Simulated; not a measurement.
# Mn2AlCu3: from a guess to a relaxed structure, part 3 of 3

Aim: relax a trial structure of Mn2AlCu3 and see where it ends.

DFT PBE, scalar-relativistic, plane waves, PAW. The steps go on from the part before.

## 4. Relaxation on the finer mesh

The end of the coarse run is made exact in the group found at a tolerance of 0.06 Å and reduced to its primitive cell.

Contents of input.yaml:

```yaml
crystal:
  lattice:
    - [3.4194725697, -4.6904110286, 0.0]
    - [3.4194725697, 4.6904110286, 0.0]
    - [0.0, 0.0, 4.633755841]
  atoms:
    - { symbol: Mn, position: [0.0, 0.5, 0.5], spin: 4.38 }
    - { symbol: Mn, position: [0.5, 0.0, 0.5], spin: 4.38 }
    - { symbol: Al, position: [0.5, 0.5, 0.5] }
    - { symbol: Cu, position: [0.8374553549, 0.8374553549, 0.5] }
    - { symbol: Cu, position: [0.1625446451, 0.1625446451, 0.5] }
    - { symbol: Cu, position: [0.5, 0.5, 0.0] }
basis:
  ecutwfc: 420
kpoints:
  mp_grid: { grid: [8, 8, 8] }
hamiltonian:
  xc: pbe
scf:
  occupations: { method: gaussian, width: 0.1 }
output:
  forces: true
  stress: true
  eigenvalues: true
  populations: true
  write_density: true
  write_potential: true
  elf: true
  volumetric_format: npy
magnetization:
  spin_polarized: true
relax:
  adjacent_minimum: "off"
  f_tol: 0.01
  max_steps: 80
  cell: { stress_tol: 0.05 }
```

Command:

```sh
$ dft run input.yaml --threads 4 --pin off --max-ram 8192MiB --backend cpu --events-out ev --progress --plain --runs-dir out
```

Log:

```text
Warning: RAYON_NUM_THREADS=4 ignored (pool sized by the plan → 4); use --threads N
Engine: dft, x86_64-unknown-linux-gnu
Pseudopotentials: kind: paw
Pseudopotential: Mn, paw, valence charge 15, recommended cutoff 420 eV (normal), Mn.paw
Pseudopotential: Al, paw, valence charge 3, recommended cutoff 420 eV (normal), Al.paw
Pseudopotential: Cu, paw, valence charge 19, recommended cutoff 420 eV (normal), Cu.paw
Functional definition: PBE
  parameter kappa = 0.804
  parameter beta = 0.06672455060314922
  exchange = pbe_x(kappa = kappa, mu = beta*pi^2/3)
  correlation = pbe_c(beta = beta)
Crystal: 6 atoms, lattice volume = 148.639 Å³
Basis set: ecut = 420 eV, 2931 PW (Γ), exchange–correlation on 80×80×64 points (8 copies of the dense FFT grid, shifted against one another)
Bands: 60, of which v1, the nominal top of the filled ones, is band 45 counted from 1 (44 counted from 0)
Symmetry: 8 space group operations
Space group: Cmmm (ITA 65), of the structure as read, at distance tolerance 5.3e-5 Å
Magnetic group: BNS 65.481 (UNI 579), of the structure as read, at distance tolerance 5.3e-5 Å
k-points: 105 of 512
Non-local potential: Mn, projectors of the file, l = 0: 3, l = 1: 2, l = 2: 3, l = 3: 1
Non-local potential: Al, projectors of the file, l = 0: 2, l = 1: 2, l = 2: 1
Non-local potential: Cu, projectors of the file, l = 0: 3, l = 1: 2, l = 2: 3, l = 3: 1
PAW form: soft (Blöchl's): semilocal exchange-correlation on the pseudo side does not see the compensation charge
PAW one-centre angular grid: Mn, 590 points (default); XC on 64 Gauss nodes
PAW one-centre angular grid: Al, 110 points (default); XC on 64 Gauss nodes
PAW one-centre angular grid: Cu, 590 points (default); XC on 64 Gauss nodes
Initial density: superposition of atomic densities (chi_scale 0.1, normalization cell)
Starting moments: Σ|m| = 8.76 μB on 2 of 6 sites
Initial wavefunctions: pseudopotential atomic-orbital guess
Functional: x = pbe(κ = 0.804, μ = 0.2195149727645171), c = pbe(β = 0.06672455060314922)
SCF iter   1: F=—  HF=-28206.695876 eV  |F-HF|=—  |Δ(HF+E_count)|=         —  Δρ=9.47e-2 (↑7.67e-2 ↓9.47e-2)  dr2=3.23e1  dr2_m=2.47e-1  M=8.922 μB ∫|m|=9.275 μB  β_m=0.30  ethr=3.10e-3  ⟨swp⟩=6.6  Hψ=48550  notcnv=0  defer=88
Mixer restart at iter 1: flushing history
preconditioner: auto → none  [metal: Δε(μ)=0.004 eV  Ē_g=5.437 eV  σ=0.100 eV  W_gap=0.02  n_scr=34 (ndim 8)  ℏωp=21.5 eV  f_vac=0.174  D(μ)=4.97/eV (n_scr^D=34)  sad-step TF]
SCF iter   2: F=—  HF=-28205.484928 eV  |F-HF|=—  |Δ(HF+E_count)|=    1.21e0  Δρ=2.84e-2 (↑2.84e-2 ↓2.64e-2)  dr2=2.94e0  dr2_m=8.06e-2  M=9.041 μB ∫|m|=9.412 μB  β_m=0.27  ethr=3.10e-3  ⟨swp⟩=3.2  Hψ=30835  notcnv=0  defer=1160
SCF iter   3: F=—  HF=-28204.226630 eV  |F-HF|=—  |Δ(HF+E_count)|=    1.26e0  Δρ=1.14e-2 (↑8.26e-3 ↓1.14e-2)  dr2=4.21e-1  dr2_m=5.23e-2  M=8.906 μB ∫|m|=9.384 μB  β_m=0.38  ethr=3.10e-3  ⟨swp⟩=2.1  Hψ=21383  notcnv=0  defer=1164
SCF iter   4: F=—  HF=-28204.225696 eV  |F-HF|=—  |Δ(HF+E_count)|=   9.35e-4  Δρ=1.06e-2 (↑5.35e-3 ↓1.06e-2)  dr2=3.32e-1  dr2_m=1.65e-2  M=8.872 μB ∫|m|=9.424 μB  β_m=0.39  ethr=4.68e-4  ⟨swp⟩=2.1  Hψ=20062  notcnv=0  defer=1158
SCF iter   5: F=—  HF=-28204.236467 eV  |F-HF|=—  |Δ(HF+E_count)|=   1.08e-2  Δρ=4.34e-3 (↑3.77e-3 ↓4.34e-3)  dr2=7.91e-2  dr2_m=3.52e-3  M=8.780 μB ∫|m|=9.416 μB  β_m=0.35  ethr=3.69e-4  ⟨swp⟩=2.1  Hψ=18445  notcnv=0  defer=1142
SCF iter   6: F=—  HF=-28204.241170 eV  |F-HF|=—  |Δ(HF+E_count)|=         —  Δρ=2.73e-3 (↑2.31e-3 ↓2.73e-3)  dr2=1.81e-2  dr2_m=3.50e-3  M=8.786 μB ∫|m|=9.425 μB  β_m=0.35  ethr=8.79e-5  ⟨swp⟩=2.0  Hψ=18876  notcnv=0  defer=1142
Mixer restart at iter 6: flushing history
SCF iter   7: F=—  HF=-28204.252806 eV  |F-HF|=—  |Δ(HF+E_count)|=   1.16e-2  Δρ=3.13e-3 (↑3.02e-3 ↓3.13e-3)  dr2=3.74e-2  dr2_m=2.28e-3  M=8.752 μB ∫|m|=9.417 μB  β_m=0.29  ethr=2.01e-5  ⟨swp⟩=2.0  Hψ=22579  notcnv=0  defer=1131
SCF iter   8: F=—  HF=-28204.249818 eV  |F-HF|=—  |Δ(HF+E_count)|=   2.99e-3  Δρ=1.65e-3 (↑1.39e-3 ↓1.65e-3)  dr2=3.74e-3  dr2_m=1.99e-3  M=8.766 μB ∫|m|=9.426 μB  β_m=0.12  ethr=2.01e-5  ⟨swp⟩=2.0  Hψ=17858  notcnv=0  defer=1136
SCF iter   9: F=—  HF=-28204.253269 eV  |F-HF|=—  |Δ(HF+E_count)|=   3.45e-3  Δρ=1.21e-3 (↑1.15e-3 ↓1.21e-3)  dr2=1.28e-3  dr2_m=1.32e-3  M=8.752 μB ∫|m|=9.425 μB  β_m=0.18  ethr=4.15e-6  ⟨swp⟩=1.7  Hψ=15560  notcnv=0  defer=1135
SCF iter  10: F=—  HF=-28204.257911 eV  |F-HF|=—  |Δ(HF+E_count)|=   4.64e-3  Δρ=7.00e-4 (↑4.32e-4 ↓7.00e-4)  dr2=2.02e-4  dr2_m=4.03e-4  M=8.730 μB ∫|m|=9.428 μB  β_m=0.23  ethr=1.42e-6  ⟨swp⟩=2.0  Hψ=18371  notcnv=0  defer=1139
SCF iter  11: F=—  HF=-28204.258374 eV  |F-HF|=—  |Δ(HF+E_count)|=   4.63e-4  Δρ=2.42e-4 (↑2.42e-4 ↓2.21e-4)  dr2=4.87e-5  dr2_m=5.23e-5  M=8.717 μB ∫|m|=9.431 μB  β_m=0.35  ethr=2.24e-7  ⟨swp⟩=2.0  Hψ=22231  notcnv=0  defer=1141
SCF iter  12: F=—  HF=-28204.258465 eV  |F-HF|=—  |Δ(HF+E_count)|=   9.04e-5  Δρ=2.33e-4 (↑1.00e-4 ↓2.33e-4)  dr2=5.89e-5  dr2_m=2.60e-5  M=8.716 μB ∫|m|=9.429 μB  β_m=0.45  ethr=5.41e-8  ⟨swp⟩=2.0  Hψ=18264  notcnv=0  defer=1140
SCF iter  13: F=—  HF=-28204.258496 eV  |F-HF|=—  |Δ(HF+E_count)|=   3.09e-5  Δρ=1.08e-4 (↑7.31e-5 ↓1.08e-4)  dr2=1.53e-5  dr2_m=5.60e-6  M=8.716 μB ∫|m|=9.430 μB  β_m=0.54  ethr=5.41e-8  ⟨swp⟩=2.0  Hψ=17838  notcnv=0  defer=1142
SCF iter  14: F=—  HF=-28204.258500 eV  |F-HF|=—  |Δ(HF+E_count)|=   4.70e-6  Δρ=2.75e-5 (↑1.55e-5 ↓2.75e-5)  dr2=1.58e-6  dr2_m=2.48e-7  M=8.715 μB ∫|m|=9.430 μB  β_m=0.59  ethr=1.70e-8  ⟨swp⟩=2.0  Hψ=18075  notcnv=0  defer=1142
SCF iter  15: F=—  HF=-28204.258501 eV  |F-HF|=—  |Δ(HF+E_count)|=   5.37e-7  Δρ=1.14e-5 (↑7.60e-6 ↓1.14e-5)  dr2=2.31e-7  dr2_m=6.38e-8  M=8.714 μB ∫|m|=9.430 μB  β_m=0.62  ethr=1.76e-9  ⟨swp⟩=2.0  Hψ=18307  notcnv=0  defer=1142
SCF iter  16: F=—  HF=-28204.258501 eV  |F-HF|=—  |Δ(HF+E_count)|=   1.28e-7  Δρ=7.60e-6 (↑2.45e-6 ↓7.60e-6)  dr2=7.63e-8  dr2_m=1.98e-8  M=8.714 μB ∫|m|=9.430 μB  β_m=0.77  ethr=2.56e-10  ⟨swp⟩=2.0  Hψ=18199  notcnv=0  defer=1142
SCF iter  17: F=—  HF=-28204.258501 eV  |F-HF|=—  |Δ(HF+E_count)|=   1.32e-7  Δρ=1.03e-5 (↑9.12e-6 ↓1.03e-5)  dr2=4.75e-7  dr2_m=2.80e-9  M=8.714 μB ∫|m|=9.430 μB  β_m=0.48  ethr=8.48e-11  ⟨swp⟩=2.0  Hψ=21713  notcnv=0  defer=1142  recentre
SCF iter  18: F=-28204.258501 eV  HF=-28204.258501 eV  |F-HF|=2.51e-8  |Δ(HF+E_count)|=   6.97e-8  Δρ=2.88e-6 (↑1.88e-6 ↓2.88e-6)  dr2=2.71e-8  dr2_m=1.61e-9  M=8.714 μB ∫|m|=9.430 μB  ethr=8.48e-11  ⟨swp⟩=11.9  Hψ=87588  notcnv=0
SCF 1 converged in 18 iterations: F = -28204.258501 eV  dr2 = 2.71e-8
relax step   1: F+E_penalty+E_count = -28204.25850100 eV  Δ(F+E_penalty+E_count) = +0.000e0 eV  max|allowed force component| = 1.507e-2 eV/Å  Δτ_max = 0.0000 Å  P = -0.235 GPa  Ω = 148.639 Å³  (18 SCF iters, dr2 threshold 1.00e-7 eV, accepted)
[... 16 lines left out ...]
relax step   2: F+E_penalty+E_count = -28204.26358903 eV  Δ(F+E_penalty+E_count) = -5.088e-3 eV  max|allowed force component| = 2.185e-2 eV/Å  Δτ_max = 0.0011 Å  P = -0.083 GPa  Ω = 148.349 Å³  energy of the carried Pulay correction = +8.471e-5 eV  (9 SCF iters, dr2 threshold 6.00e-7 eV, accepted)
[... 14 lines left out ...]
relax step   3: F+E_penalty+E_count = -28204.26558438 eV  Δ(F+E_penalty+E_count) = -1.995e-3 eV  max|allowed force component| = 2.594e-3 eV/Å  Δτ_max = 0.0025 Å  P = +0.017 GPa  Ω = 148.371 Å³  energy of the carried Pulay correction = +7.815e-5 eV  (9 SCF iters, dr2 threshold 6.00e-7 eV, accepted)
[... 19 lines left out ...]
relax step   4: F+E_penalty+E_count = -28204.26550028 eV  Δ(F+E_penalty+E_count) = +8.410e-5 eV  max|allowed force component| = 2.585e-3 eV/Å  Δτ_max = 0.0000 Å  P = +0.018 GPa  Ω = 148.371 Å³  stress off target by 3.02e-2 GPa  SCF on the basis re-selected at this cell (its energy is not comparable with the rows above)  (15 SCF iters)
basis re-selected at this cell: Δ(F+E_penalty+E_count) = +8.410e-5 eV, ΔP = +0.000 GPa vs the last step (what re-selecting the basis moved, of the pressure what is left beyond the Pulay correction that the steps carried, after the strain that the cell walked since its last selection, with what the two solves' SCF thresholds leave and, on support functions, any second-order correction that the steps lacked; it is no measure of the basis error at this ecutwfc). This SCF's stress stands 3.02e-2 GPa from its target on what of the cell is left free (relax.cell.stress_tol is 5.00e-2 GPa) and its largest allowed force component is 2.59e-3 eV/Å (relax.f_tol is 1.00e-2 eV/Å): within both
an SCF from antiferromagnetic starting moments (-4.38, 4.38, 0.00, 0.00, 0.00, 0.00 Bohr magnetons, atom by atom) was not made, so that it is not known whether that order lies lower: the deck asks for what bars it, or types moments that do (magnetization.spin_polarized, in the input reference, names some of the keys), or the run goes by scf.lower_state_search: light, the default, which as a rule tries one only behind a close that has lost an order of both signs, or on which an open d or half-filled 4f shell of a PAW file has lost a moment that was set nearer to Hund's than to what is left; or, under a Hubbard U, one that names an f shell that the input leaves bare beside given moments, or a larger moment for a shell of low spin that is given one. standard, with a start from the atoms, tries one behind each close (in a relaxation, ahead of its steps or at their end). To set out from that order, type those moments (crystal.atoms[].spin; where shells were raised to Hund's moment, beside crystal.symmetry.detect: false) under scf.lower_state_search: light. The bands of the close that named these starting moments, or of the one ahead of a search that led to it (under cold or Methfessel-Paxton smearing those of the Gaussian ahead of it) read a cost of +7.11 meV for the turn to them, carried on from a small turn (+7.11 by the pairs of d shells alone)
SCF converged after 15 iterations
Magnetization: 8.6918 μB (49.3459 up, 40.6541 down)
Absolute magnetization: 9.4019 μB (∫|ρ↑−ρ↓|, with the PAW one-centre terms)
Spin contamination: 0.4259 ħ² per cell (⟨S²⟩ above its minimum at these occupations)
Per-site moments (μB) at R_I (Å): [(3.905661158674615, 0.9896189512310951), (3.9056611586746186, 0.9896189512310951), (-0.05537509634374936, 0.9534805427757497), (0.10225292672794942, 0.9141396912911012), (0.1022529267279492, 0.9141396912911012), (0.0152401879250916, 0.9633473292619327)]
Free energy (F): -28204.265500 eV
Harris-Foulkes:  -28204.265500 eV  (|F-HF|=7.28e-12)
Internal energy: -28204.243696 eV  (E = F + TS)
E sigma→0 (E₀):  -28204.254598 eV
Entropy (-TS):   -0.021805 eV (-3.634 meV/atom)
Fermi energy:    6.068435 eV
--- Per-component energies (eV) ---
  E_band       = -2421.367797
  E_kinetic    = 1517.144141
  E_local      = -23984.908941  (includes V_loc(G=0)·N_el)
  E_nonlocal   = 1689.326473
  E_hartree    = 10496.776962
  E_xc         = -522.909868
  E_vxc        = -648.930057  (∫ρ·V_xc dr)
  E_paw        = -8074.873987  (= ΣΔE_a)
  E_vpaw       = -1987.553925  (= ΣTr[D̂ρ^β])
  E_aug_tail   = 0.000830  (compensation charges beyond the density's cutoff)
  E_ewald      = -9324.799305
  E_smearing   = -0.021805  (= −TS)
  E_closure    = 0.000000  (closes the sum)
  Σ components = -28204.265500   (vs F -28204.265500, Δ=0.00e0)
--- Forces (eV/Å), atoms counted from 1 ---
  atom   1  Mn     0.00000000     0.00000000     0.00000000
  atom   2  Mn     0.00000000     0.00000000     0.00000000
  atom   3  Al     0.00000000     0.00000000     0.00000000
  atom   4  Cu     0.00258510     0.00000000     0.00000000
  atom   5  Cu    -0.00258510     0.00000000     0.00000000
  atom   6  Cu     0.00000000     0.00000000     0.00000000
  max |Σ_I F_I| component: 4.34e-19 eV/Å
--- Stress (GPa, compression-positive) ---
        0.005857       0.000000       0.000000
        0.000000       0.030184       0.000000
        0.000000       0.000000       0.017717
  P = ⅓ Tr σ = 0.0179 GPa (0.179 kbar)
--- Band table (eV; the first three rows and the last of 210) ---
  k-point 0 ↑: bands = ["-106.6893", "-106.6734", "-105.9794", "-75.5473", "-75.5469", "-64.2116", "-64.1960", "-64.1828", "-64.0799", "-63.8294", "-63.8165", "-63.5779", "-63.2836", "-63.2511", "-44.5356", "-44.5349", "-44.2286", "-44.2189", "-44.1285", "-44.1279", "-1.3095", "1.4637", "2.2424", "2.2691", "2.4278", "2.4518", "2.7260", "2.7936", "2.8540", "2.9202", "3.0030", "3.1401", "3.2344", "3.2645", "3.3820", "3.4111", "3.4433", "3.5304", "3.6896", "3.7384", "3.7982", "3.8372", "4.0692", "4.0771", "4.1086", "4.2140", "4.4335", "5.4353", "5.5687", "5.9669", "6.2584", "6.8015", "8.6386", "9.3746", "10.6727", "12.4658", "12.6509", "12.6716", "12.9125", "13.0665"]
[... 3 lines left out ...]
--- Relaxed structure (3 steps of the walk, 3 accepted, 1 SCFs on fresh bases) ---
  F+E_penalty+E_count = -28204.26550028 eV   max|allowed force component| = 2.585e-3 eV/Å   (the final SCF, on the basis selected at the relaxed cell)
  cell:  # Å, volume = 148.3711 Å³
    - [3.419516093142546, -4.644787178894238, 0.0]
    - [3.419516093142546, 4.644787178894238, 0.0]
    - [0.0, 0.0, 4.670774929754826]
  atoms:
    - { symbol: Mn, position: [0.0, 0.5, 0.49999999999999994] }
    - { symbol: Mn, position: [0.5, 0.0, 0.49999999999999994] }
    - { symbol: Al, position: [0.5, 0.5, 0.49999999999999994] }
    - { symbol: Cu, position: [0.8379817376970464, 0.8379817376970464, 0.49999999999999994] }
    - { symbol: Cu, position: [0.16201826230295352, 0.16201826230295352, 0.49999999999999994] }
    - { symbol: Cu, position: [0.5, 0.5, 0.0] }
--- Löwdin populations: 6 sites ---
  site symbol       q [e]    m [muB]
     0     Mn     14.3564     4.4335
     1     Mn     14.3564     4.4335
     2     Al      4.4494    -0.2715
     3     Cu     18.8123     0.0642
     4     Cu     18.8123     0.0642
     5     Cu     18.6379     0.0278
  spilling = 0.006393 (of n_electrons = 90.000000)
```

It took 3.8 min on 4 threads of Intel Xeon at 2.70GHz, shared host; peak memory 1.5 GiB.

The steps of the relaxation:

| step | energy from step 1 (eV/cell) | largest force component (eV/Å) | pressure (GPa) | volume (Å³) |
| --- | --- | --- | --- | --- |
| 1 | 0.0000 | 0.0151 | -0.23 | 148.64 |
| 2 | -0.0051 | 0.0219 | -0.08 | 148.35 |
| 3 | -0.0071 | 0.0026 | 0.02 | 148.37 |
| 4 | -0.0070 | 0.0026 | 0.02 | 148.37 |

Step 1 is the start. Step 4 repeats the geometry before it on a plane-wave basis chosen anew for that cell, so its energy need not be comparable with the rows above.

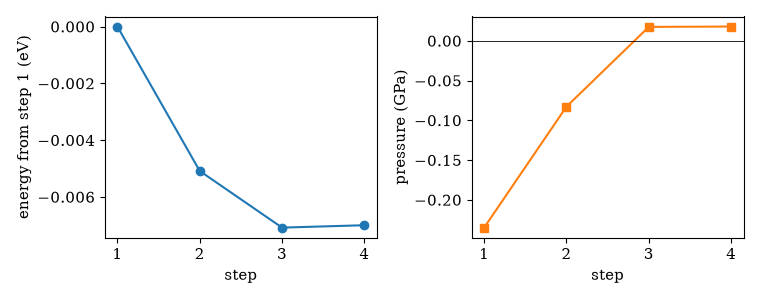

Energy and pressure along the relaxation.

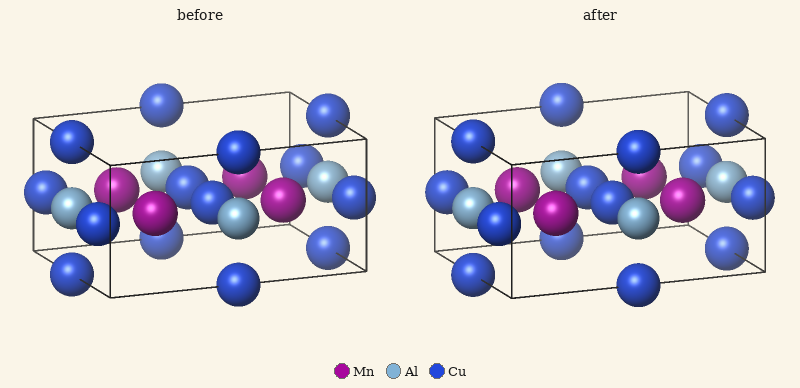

Before and after, at one scale. The change is too small to see at this scale.

Lengths and angles in the start's conventional setting:

|  | before | after | change |
| --- | --- | --- | --- |
| a (Å) | 6.839 | 6.839 | 0.0 % |
| b (Å) | 9.381 | 9.290 | -1.0 % |
| c (Å) | 4.634 | 4.671 | +0.8 % |
| volume (Å³/atom) | 24.77 | 24.73 | -0.2 % |
| shortest distance (Å) | 2.223 | 2.216 | -0.3 % |
| space group (0.01 Å) | Cmmm | Cmmm | same |

The run keeps the 8 symmetry operations of the start, so it could not have lowered the symmetry.

Site by site:

```
atom  moment in the atom's sphere (μB)  Löwdin electrons
 Mn1                              3.91             14.36
 Mn2                              3.91             14.36
 Al3                             -0.06              4.45
 Cu4                              0.10             18.81
 Cu5                              0.10             18.81
 Cu6                              0.02             18.64
```

The Löwdin counts miss 0.58 of the 90 electrons, which the atomic orbitals do not span, so they are no charges.

Axes a, b and c in the maps are those of this run's conventional cell (a, b, c = 6.839, 9.290, 4.671 Å).

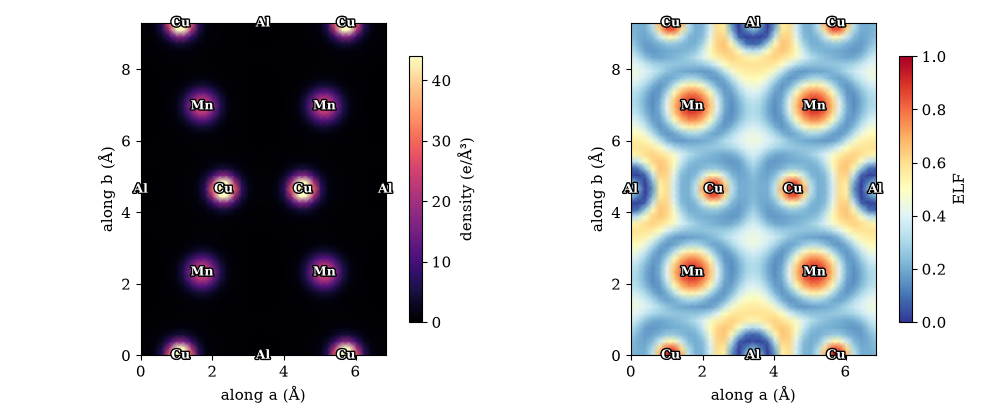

Density (left) and ELF (right) in a lattice plane of the grid's cell (edges 6.84 and 9.29 Å, at 0.500 of the third edge), which holds Mn and Al and Cu. Only atoms in the plane are labelled; the density scale stops at 43.98 e/Å³. Both are smooth fields of the valence electrons: close to the nuclei they are not physical.

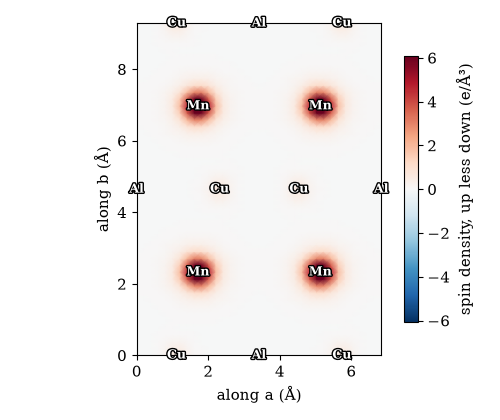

Spin density in a lattice plane of the grid's cell (edges 6.84 and 9.29 Å, at 0.500 of the third edge), which holds Mn and Al and Cu.

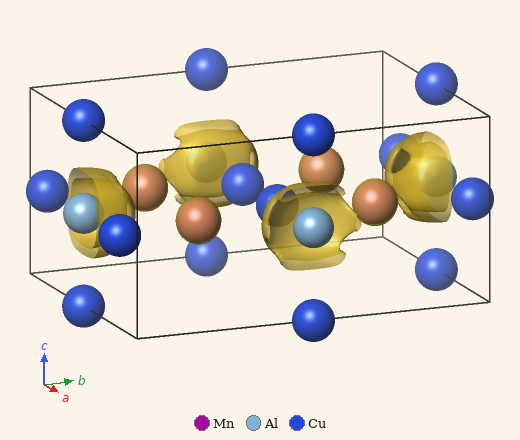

Surface of ELF = 0.58, drawn in one cell.

Maxima of ELF outside the ion cores: 0.65 beside Al, off the lines to its neighbours, 1.0 Å from Al; 0.64 on the Al–Cu line, 1.0 Å from Al.

## 5. Results

This closing draws on all 3 parts. Changes of volume or cell count from the first structure of part 1.

```
                              quantity                                                                      value
symmetry at the end (tolerance 0.05 Å)                                                  space group Cmmm (No. 65)
                     conventional cell  a = 6.839 Å, b = 9.290 Å, c = 4.671 Å, α = 90.00°, β = 90.00°, γ = 90.00°
                                volume                                                              24.73 Å³/atom
              energy over the elements                                                              +1.08 eV/atom
                       gap on the mesh                                                               none (metal)
                          total moment                                                               8.69 μB/cell
```

In words: The space group Cmmm (No. 65) is kept, and the volume per atom grows by 55.4 % from the first guess. With a positive formation energy it can't be a ground state. No finished test with a distortion of lower symmetry is shown, so the end may be a saddle point. Where forces pass 15 eV/Å atoms stand far too close, the PAW spheres overlap strongly and those numbers are rough. Other magnetic orders were not searched.
